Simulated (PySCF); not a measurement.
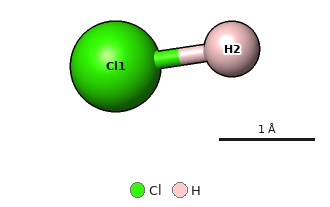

The input geometry (ball-and-stick view, seen at a tilt; atoms are numbered from 1 in the order of the input).

## Geometry relaxation, with input and output: HCl

HCl, computed with RKS PBE0-D4/def2-TZVP, density fitting (PySCF 2.14.0).

**Output**
```
relax step 1: E = -12535.301085 eV, largest force component 0.7056 eV/A
relax step 2: E = -12535.312954 eV, largest force component 0.5095 eV/A
relax step 3: E = -12535.321477 eV, largest force component 0.0483 eV/A
relax step 4: E = -12535.321562 eV, largest force component 0.0030 eV/A
```

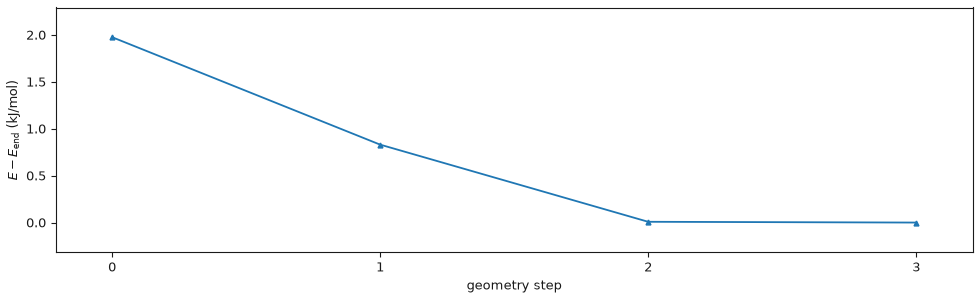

Progress of the relaxation, step by step (the first geometry is step 0 here and step 1 in the log).

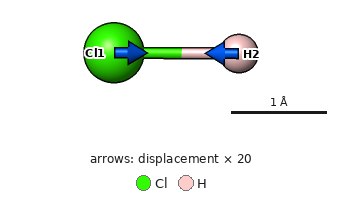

The starting structure with the displacements as blue arrows, magnified 20 times (ball-and-stick view, seen at a tilt). The two geometries are laid on each other by the best rigid fit. The largest moves after the best rigid fit, 0.018 Å, are those of Cl1 and H2. Largest moves by element: H 0.018 Å, Cl 0.018 Å. Among the contacts that change: Cl1–H2 1.316 → 1.279 Å. The energy falls by 1.98 kJ/mol in 3 geometry steps. Largest force component: 0.71 eV/Å at the start, 0.003 eV/Å at the end. (Atoms are counted from 1 in the order of the input.)

```
Total energy -12535.321562 eV, <S^2> 0.0000
```

**Trajectory as extended XYZ (Å, eV, eV/Å), 4 frames, from step=1 to step=4**
```
2
Properties=species:S:1:pos:R:3:forces:R:3 step=1 energy=-12535.30108
Cl    1.8267   -0.8932   -1.7334   -0.6756   0.4544   0.7055
H     1.0016   -0.3383   -0.8718    0.6756  -0.4544  -0.7056
2
Properties=species:S:1:pos:R:3:forces:R:3 step=2 energy=-12535.31295
Cl    1.8081   -0.8807   -1.7140    0.4878  -0.3282  -0.5095
H     1.0203   -0.3508   -0.8914   -0.4878   0.3282   0.5094
2
Properties=species:S:1:pos:R:3:forces:R:3 step=3 energy=-12535.32148
Cl    1.8159   -0.8861   -1.7223   -0.0462   0.0311   0.0482
H     1.0126   -0.3456   -0.8833    0.0462  -0.0311  -0.0483
2
Properties=species:S:1:pos:R:3:forces:R:3 step=4 energy=-12535.32156
Cl    1.8153   -0.8858   -1.7218   -0.0028   0.0019   0.0029
H     1.0133   -0.3462   -0.8842    0.0028  -0.0019  -0.0030
```

The run was set up as follows.

**Input file**
```python
import json, numpy as np
from pyscf import gto, scf, dft, mp, cc
EV, BOHR = 27.211386245988, 0.529177210903
mol = gto.M(atom="""
Cl 1.826668 -0.893182 -1.733414
H 1.001647 -0.338268 -0.871837
""", basis="def2-tzvp", charge=0, spin=0, max_memory=8670, verbose=0)
def mean_field(mol, dm=None):
    mf = dft.RKS(mol, xc="pbe0").density_fit()
    mf.conv_tol = 1e-9; mf.grids.level = 4
    mf.kernel(dm0=dm)
    if not mf.converged: mf = mf.newton().run(mf.mo_coeff, mf.mo_occ)
    assert mf.converged
    return mf
def d4(mol):
    from pyscf.dispersion.dftd4 import DFTD4Dispersion
    real = gto.M(atom=[(mol.atom_pure_symbol(i), mol.atom_coord(i)) for i in range(2)], unit='B', charge=mol.charge, spin=None, basis='def2-svp', verbose=0)
    r = DFTD4Dispersion(real, xc="pbe0", atm=True).get_dispersion(grad=True); return r["energy"], r["gradient"]
def energy_and_gradient(mol, dm=None):
    mf = mean_field(mol, dm); e, g = d4(mol)
    return mf, (mf.e_tot + e) * EV, (mf.nuc_grad_method().kernel()[:2] + g) * EV / BOHR
out = {}
# rational-function steps on a BFGS-updated Hessian; the first Hessian (eV/A^2) comes from GFN2-xTB
H = np.load("h0.npy"); x = mol.atom_coords(unit="A").ravel(); dm = old = None; trust = 0.2; steps = []
for it in range(90):
    mol.set_geom_(x.reshape(-1, 3), unit="A"); mf, e, g = energy_and_gradient(mol, dm); g = g.ravel(); dm = mf.make_rdm1()
    print(f"relax step {it + 1}: E = {e:.6f} eV, largest force component {abs(g).max():.4f} eV/A", flush=True); steps.append([e, x.reshape(-1, 3).tolist(), (-g).reshape(-1, 3).tolist()])
    if abs(g).max() < 0.008: out['converged'] = True; break
    if old is not None:
        s, z = x - old[0], g - old[1]
        if s @ z > 1e-8: H = H + np.outer(z, z) / (s @ z) - np.outer(H @ s, H @ s) / (s @ H @ s)
        trust = max(0.03, trust / 2) if e > old[2] + 1e-4 else min(0.35, trust * 1.3)
    w, V = np.linalg.eigh(H); w = np.maximum(abs(w), 0.08); f = V.T @ g; M = np.diag(np.append(w, 0.0)); M[-1, :-1] = M[:-1, -1] = f
    dx = V @ (-f / (w - np.linalg.eigvalsh(M)[0])); big = np.linalg.norm(dx.reshape(-1, 3), axis=1).max(); dx *= min(1, trust / big)
    old = (x, g, e); x = x + dx
out.update(energy=e, forces=steps[-1][2], positions=steps[-1][1], steps=steps)
out['s2'] = mf.spin_square()[0]; out['nelec'] = mol.nelec
print(f"Total energy {out['energy']:.6f} eV, <S^2> {out['s2']:.4f}")
json.dump(out, open("out.json", "w"), default=float)
```

Run as:
```bash
OMP_NUM_THREADS=4 python run.py
```

**Results in brief**

| quantity | value |
| --- | --- |
| outcome | converged |
| total energy | −12535.3216 eV |
| largest force (length of the vector) at the end | 0.005 eV/Å |
| hardware | 4 threads of Arm Neoverse V1, 23 GiB of memory available, shared host |
| wall time | 2.3 s (CPU time 5.3 s) |
| peak memory | 0.35 GiB |
